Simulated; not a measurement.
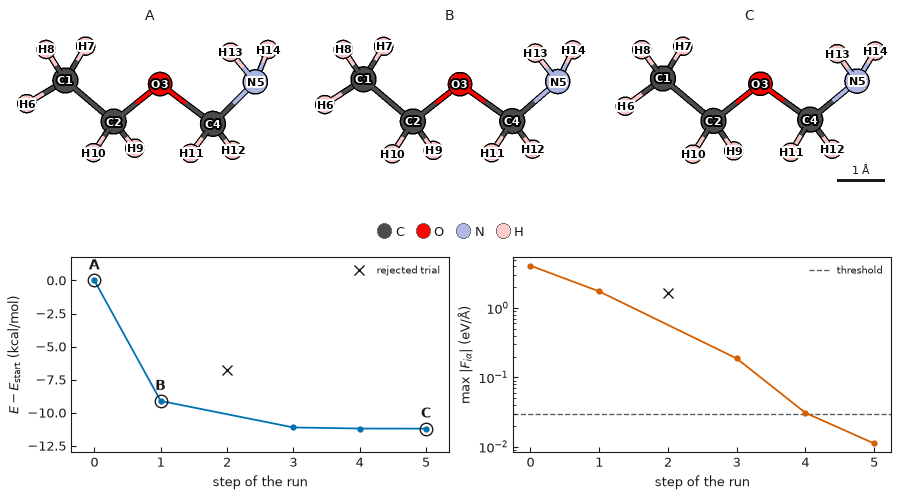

Frames of a relaxation of C3H9NO (coarse preliminary run), marked on the history of the run. A ball-and-stick model, seen at a tilt.

The start comes from a force field.

Method: RKS PBE-D4/def2-SVP.

Input
```yaml
crystal:
  periodic: [false, false, false]
  atoms:
    - {symbol: C, position_ang: [-1.755700, -0.094400, -1.189900]}
    - {symbol: C, position_ang: [-0.451100, -0.555400, -0.751300]}
    - {symbol: O, position_ang: [-0.003200, 0.306300, 0.270100]}
    - {symbol: C, position_ang: [1.370600, -0.095000, 0.751900]}
    - {symbol: N, position_ang: [1.694700, 0.809900, 1.775400]}
    - {symbol: H, position_ang: [-2.209400, -0.664600, -1.999100]}
    - {symbol: H, position_ang: [-1.704600, 0.981800, -1.564700]}
    - {symbol: H, position_ang: [-2.471300, -0.022900, -0.371100]}
    - {symbol: H, position_ang: [0.256400, -0.524500, -1.551200]}
    - {symbol: H, position_ang: [-0.535500, -1.575100, -0.347700]}
    - {symbol: H, position_ang: [1.230700, -1.120200, 1.184300]}
    - {symbol: H, position_ang: [2.049300, -0.078900, -0.040600]}
    - {symbol: H, position_ang: [0.891100, 0.844000, 2.464300]}
    - {symbol: H, position_ang: [1.624900, 1.759800, 1.398500]}
basis:
  gaussian: {orbitals: def2-SVP}
hamiltonian: {xc: pbe, dispersion: d4}
relax: {f_tol: 0.03, max_steps: 200}
```

Launched with:
```bash
dft run in.yaml --threads 4 --pin off --events-out ev --progress --plain --max-ram 10444MiB
```

Question: What happens along the run?

Answer: The largest move after the best rigid fit is that of H13, 0.18 Å. Largest moves by element: H 0.18 Å, C 0.11 Å, N 0.05 Å, O 0.01 Å. Among the contacts that change: O3–C4 1.510 → 1.428 Å, C4–H12 1.044 → 1.120 Å, C1–C2 1.452 → 1.519 Å, C2–H9 1.068 → 1.121 Å. Among the angles between lasting bonds that change: H13–N5–H14 99.1° → 106.4°, O3–C4–N5 105.7° → 112.3°, H11–C4–H12 112.8° → 107.0°. The energy falls by 11.2 kcal/mol in 4 accepted moves (5 points after the start). Largest force component: 4.1 eV/Å at the start, 0.011 eV/Å at the end. The line search rejected the trial step at point 2 of the run, counted from 0. Cost: 8.5 s on 4 threads of Arm Neoverse V1, on a shared host. From step 0 to 1: H13 moves most (0.13 Å), energy −9.11 kcal/mol. From step 1 to 5: C and H atoms move most (0.05 Å), energy −2.09 kcal/mol.
